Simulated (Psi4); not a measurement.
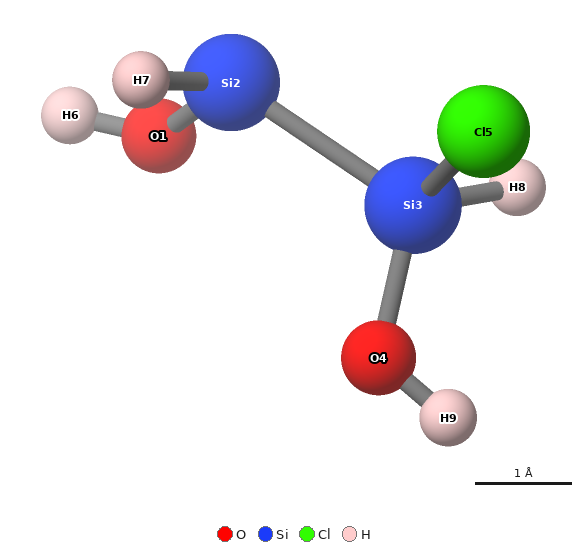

**Figure 1.** The input geometry (ball-and-stick view, seen at a tilt; atoms are numbered from 1 in the order of the input). Bond lengths as drawn: Cl–Si 2.07 Å, H–O 0.96 Å, H–Si 1.48 to 1.50 Å, O–Si 1.64 to 1.65 Å and Si–Si 2.33 Å.

Si$_{2}$H$_{4}$ClO$_{2}$: single-point calculation

Si$_{2}$H$_{4}$ClO$_{2}$, multiplicity 2, SMILES O[SiH][SiH](O)Cl, computed with PBE0/6-31G*, UKS (Psi4 1.11).

The geometry comes from this level: PBE0-D4/def2-TZVP.

**The input (calc.inp)**
```
memory 1600 mb

molecule system {
  0 2
  O     -0.742200     1.201600    -1.839500
  Si     0.642800     0.738200    -1.062800
  Si     0.161800    -0.925700     0.497700
  O     -0.966500    -0.439400     1.582200
  Cl     1.973500    -1.290900     1.426900
  H     -0.751500     2.064700    -2.257000
  H      1.325700     1.914700    -0.440100
  H     -0.235800    -2.217900    -0.116000
  H     -1.319400    -1.091500     2.191600
  symmetry c1
}

set basis 6-31G*
set reference uks
set scf_type df
set scf_initial_accelerator ediis

e_tot, wfn = energy('pbe0', return_wfn=True)
```

Run on 1 thread of Intel Xeon @ 2.60GHz (Ice Lake), 24 GiB of memory available, shared host.

Launched with:
```bash
psi4 calc.inp calc.out -n 1
```

**The program's output**
```
Psi4 1.11 release

   => Loading Basis Set <=

    Name: 6-31G*
    Role: ORBITAL
    Keyword: BASIS

         ---------------------------------------------------------
                                   SCF
                              UKS Reference
                        1 Threads,   1525 MiB Core
         ---------------------------------------------------------

  ==> Geometry <==

    Molecular point group: c1
    Full point group: C1

    Geometry (in Angstrom), charge = 0, multiplicity = 2:

       Center              X                  Y                   Z               Mass
    ------------   -----------------  -----------------  -----------------  -----------------
         O           -1.240074346015     1.497166924715    -2.070668688818    15.994914619570
         SI           0.144925653985     1.033766924715    -1.293968688818    27.976926534650
         SI          -0.336074346015    -0.630133075285     0.266531311182    27.976926534650
         O           -1.464374346015    -0.143833075285     1.351031311182    15.994914619570
         CL           1.475625653985    -0.995333075285     1.195731311182    34.968852682000
         H           -1.249374346015     2.360266924715    -2.488168688818     1.007825032230
         H            0.827825653985     2.210266924715    -0.671268688818     1.007825032230
         H           -0.733674346015    -1.922333075285    -0.347168688818     1.007825032230
         H           -1.817274346015    -0.795933075285     1.960431311182     1.007825032230

  Running in c1 symmetry.

  Rotational constants: A =      0.13662  B =      0.04553  C =      0.03631 [cm^-1]
  Rotational constants: A =   4095.62517  B =   1364.85234  C =   1088.65659 [MHz]
  Nuclear repulsion =  347.888445787407875

  Charge       = 0
  Multiplicity = 2
  Electrons    = 65
  Nalpha       = 33
  Nbeta        = 32

  ==> Algorithm <==

  SCF Algorithm Type is DF.
  DIIS enabled.
  MOM disabled.
  Fractional occupation disabled.
  Guess Type is SAD.
  Energy threshold   = 1.00e-06
  Density threshold  = 1.00e-06
  Integral threshold = 1.00e-12

  ==> Primary Basis <==

  Basis Set: 6-31G*
    Blend: 6-31G*
    Number of shells: 44
    Number of basis functions: 95
    Number of Cartesian functions: 95
    Spherical Harmonics?: false
    Max angular momentum: 2

  ==> DFT Potential <==

   => LibXC <=

    Version 7.1.2

   => Composite Functional: PBE0 <=

    PBE0 Hyb-GGA Exchange-Correlation Functional

    Deriv               =              1
    GGA                 =           TRUE
    Meta                =          FALSE

    Exchange Hybrid     =           TRUE
    MP2 Hybrid          =          FALSE

   => Exchange Functionals <=

    0.7500   Perdew, Burke & Ernzerhof

   => Exact (HF) Exchange <=

    0.2500               HF

   => Correlation Functionals <=

    1.0000   Perdew, Burke & Ernzerhof

   => LibXC Density Thresholds  <==

    XC_HYB_GGA_XC_PBEH:  1.00E-15

   => Molecular Quadrature <=

    Radial Scheme          =       TREUTLER
    Pruning Scheme         =           NONE
    Nuclear Scheme         =       TREUTLER

    Blocking Scheme        =         OCTREE
    BS radius alpha        =              1
    Pruning alpha          =              1
    Radial Points          =             75
    Spherical Points       =            302
    Total Points           =         193467
    Total Blocks           =           1488
    Max Points             =            256
    Max Functions          =             91
    Weights Tolerance      =       1.00E-15

   => Loading Basis Set <=

    Name: (6-31G* AUX)
    Role: JKFIT
    Keyword: DF_BASIS_SCF

  ==> Integral Setup <==

  DFHelper Memory: AOs need 0.047 GiB; user supplied 0.739 GiB.
  SCF_SUBTYPE=INCORE selected. In-core MEM_DF algorithm will be used.
  Using in-core AOs.

  ==> MemDFJK: Density-Fitted J/K Matrices <==

    J tasked:                   Yes
    K tasked:                   Yes
    wK tasked:                   No
    Memory [MiB]:               756
    Algorithm:                 Core
    Schwarz Cutoff:           1E-12
    Mask sparsity (%):       4.6537
    Fitting Condition:        1E-10

   => Auxiliary Basis Set <=

  Basis Set: (6-31G* AUX)
    Blend: CC-PVDZ-JKFIT
    Number of shells: 192
    Number of basis functions: 652
    Number of Cartesian functions: 652
    Spherical Harmonics?: false
    Max angular momentum: 3

  Cached 100.0% of DFT collocation blocks in 0.379 [GiB].

  Minimum eigenvalue in the overlap matrix is 5.7170834077E-03.
  Reciprocal condition number of the overlap matrix is 9.5781089051E-04.
    Using symmetric orthogonalization.

  ==> Pre-Iterations <==

  SCF Guess: Superposition of Atomic Densities via on-the-fly atomic UHF (no occupation information).

   -------------------------
    Irrep   Nso     Nmo
   -------------------------
     A         95      95
   -------------------------
    Total      95      95
   -------------------------

  ==> Iterations <==

                           Total Energy        Delta E     RMS |[F,P]|

   @DF-UKS iter SAD: -1190.98998683028458   -1.19099e+03   0.00000e+00
   @DF-UKS iter   1: -1191.23062712975457   -2.40640e-01   8.80065e-03 EDIIS/DIIS
   @DF-UKS iter   2: -1190.76129230489823    4.69335e-01   1.43035e-02 EDIIS/DIIS
   @DF-UKS iter   3: -1191.49660824038301   -7.35316e-01   1.11131e-03 EDIIS/DIIS
   @DF-UKS iter   4: -1191.50256792517484   -5.95968e-03   4.03589e-04 EDIIS/DIIS
   @DF-UKS iter   5: -1191.50315297941256   -5.85054e-04   1.99019e-04 EDIIS/DIIS
   @DF-UKS iter   6: -1191.50328910841881   -1.36129e-04   3.28852e-05 DIIS
   @DF-UKS iter   7: -1191.50329540614393   -6.29773e-06   7.34832e-06 DIIS
   @DF-UKS iter   8: -1191.50329593782749   -5.31684e-07   2.93925e-06 DIIS
   @DF-UKS iter   9: -1191.50329601753901   -7.97115e-08   7.40110e-07 DIIS
  Energy and wave function converged.

  ==> Post-Iterations <==

   Electrons on quadrature grid:
      Nalpha   =   32.9999938694 ; deviation = -6.131e-06
      Nbeta    =   31.9999966154 ; deviation = -3.385e-06
      Ntotal   =   64.9999904849 ; deviation = -9.515e-06

   @Spin Contamination Metric:   2.690262604E-03
   @S^2 Expected:                7.500000000E-01
   @S^2 Observed:                7.526902626E-01
   @S   Expected:                5.000000000E-01
   @S   Observed:                5.000000000E-01

    Orbital Energies [Eh]
    ---------------------

    Alpha Occupied:

       1A   -101.704638     2A    -66.312214     3A    -66.282220
       4A    -19.244848     5A    -19.244682     6A     -9.522743
       7A     -7.256135     8A     -7.250612     9A     -7.250281
      10A     -5.381067    11A     -5.355473    12A     -3.717027
      13A     -3.714838    14A     -3.713427    15A     -3.692197
      16A     -3.689115    17A     -3.687013    18A     -1.049163
      19A     -1.046276    20A     -0.844738    21A     -0.608762
      22A     -0.573421    23A     -0.500581    24A     -0.478693
      25A     -0.417743    26A     -0.407801    27A     -0.386953
      28A     -0.374711    29A     -0.351725    30A     -0.342202
      31A     -0.333061    32A     -0.305344    33A     -0.209625

    Alpha Virtual:

      34A     -0.014467    35A      0.014665    36A      0.048164
      37A      0.073287    38A      0.087106    39A      0.125121
      40A      0.137958    41A      0.166844    42A      0.202166
      43A      0.228835    44A      0.237079    45A      0.251733
      46A      0.268997    47A      0.341636    48A      0.360233
      49A      0.373360    50A      0.428304    51A      0.473075
      52A      0.501551    53A      0.531836    54A      0.558303
      55A      0.597681    56A      0.613008    57A      0.648475
      58A      0.662020    59A      0.682396    60A      0.705686
      61A      0.756160    62A      0.817461    63A      0.882730
      64A      0.883385    65A      0.889634    66A      0.900568
      67A      0.948708    68A      0.963027    69A      0.986731
      70A      0.995309    71A      1.032562    72A      1.049907
      73A      1.076265    74A      1.140210    75A      1.152186
      76A      1.213356    77A      1.241012    78A      1.286857
      79A      1.317323    80A      1.395834    81A      1.745418
      82A      1.748796    83A      1.839948    84A      1.861886
      85A      1.928710    86A      1.942786    87A      2.411116
      88A      2.425926    89A      2.581475    90A      2.603246
      91A      2.892639    92A      2.987399    93A      3.671611
      94A      3.726890    95A      4.311793

    Beta Occupied:

       1A   -101.704592     2A    -66.311819     3A    -66.279322
       4A    -19.244311     5A    -19.241118     6A     -9.522699
       7A     -7.256065     8A     -7.250580     9A     -7.250181
      10A     -5.380456    11A     -5.351541    12A     -3.716538
      13A     -3.714601    14A     -3.712403    15A     -3.687038
      16A     -3.684893    17A     -3.682346    18A     -1.047891
      19A     -1.038525    20A     -0.844379    21A     -0.601272
      22A     -0.568283    23A     -0.497591    24A     -0.467467
      25A     -0.416742    26A     -0.404380    27A     -0.376397
      28A     -0.357784    29A     -0.349884    30A     -0.339959
      31A     -0.332248    32A     -0.298214

    Beta Virtual:

      33A     -0.082431    34A     -0.004607    35A      0.024882
      36A      0.060402    37A      0.079964    38A      0.096996
      39A      0.130760    40A      0.142719    41A      0.180429
      42A      0.210347    43A      0.233169    44A      0.245040
      45A      0.266842    46A      0.288315    47A      0.348048
      48A      0.366964    49A      0.381694    50A      0.431429
      51A      0.480845    52A      0.507387    53A      0.539092
      54A      0.564873    55A      0.602509    56A      0.621087
      57A      0.664240    58A      0.678309    59A      0.708946
      60A      0.711918    61A      0.768595    62A      0.824510
      63A      0.883694    64A      0.886656    65A      0.892187
      66A      0.903812    67A      0.949326    68A      0.967297
      69A      0.992030    70A      1.002579    71A      1.034750
      72A      1.055261    73A      1.078799    74A      1.145893
      75A      1.157750    76A      1.215897    77A      1.243266
      78A      1.288263    79A      1.320296    80A      1.397708
      81A      1.747315    82A      1.753390    83A      1.842448
      84A      1.864497    85A      1.938641    86A      1.943550
      87A      2.414142    88A      2.428281    89A      2.586081
      90A      2.604224    91A      2.899279    92A      2.996105
      93A      3.677062    94A      3.727786    95A      4.311977

    Final Occupation by Irrep:
              A
    DOCC [    32 ]
    SOCC [     1 ]
    NA   [    33 ]
    NB   [    32 ]

  @DF-UKS Final Energy: -1191.50329601753901

   => Energetics <=

    Nuclear Repulsion Energy =            347.8884457874078748
    One-Electron Energy =               -2341.2957841476818430
    Two-Electron Energy =                 868.6584041355080217
    DFT Exchange-Correlation Energy =     -66.7543617927730963
    Empirical Dispersion Energy =           0.0000000000000000
    VV10 Nonlocal Energy =                  0.0000000000000000
    Total Energy =                      -1191.5032960175390144

  UHF NO Occupations:
  HONO-2 :   31  A 1.9998505
  HONO-1 :   32  A 1.9989409
  HONO-0 :   33  A 1.0000000
  LUNO+0 :   34  A 0.0010591
  LUNO+1 :   35  A 0.0001495
  LUNO+2 :   36  A 0.0000722
  LUNO+3 :   37  A 0.0000300

Computation Completed

Properties will be evaluated at   0.000000,   0.000000,   0.000000 [a0]

Properties computed using the SCF density matrix

 Multipole Moments:

 ------------------------------------------------------------------------------------
     Multipole            Electronic (a.u.)      Nuclear  (a.u.)        Total (a.u.)
 ------------------------------------------------------------------------------------

 L = 1.  Multiply by 2.5417464519 to convert [e a0] to [Debye]
 Dipole X            :          3.6063596           -4.1546243           -0.5482647
 Dipole Y            :         -2.3985310            2.6629078            0.2643767
 Dipole Z            :          2.2885380           -2.5699610           -0.2814230
 Magnitude           :                                                    0.6705879

 ------------------------------------------------------------------------------------

	total time  =          9 seconds =       0.15 minutes

    Psi4 run time: 0:00:08.87
```

**Results in brief**

```tsv
quantity	value
outcome	converged
total energy	−1191.503296 hartree
basis functions	95
⟨S²⟩	0.753
dipole moment	1.70 D
wall time	10 s
peak memory	0.65 GiB
```
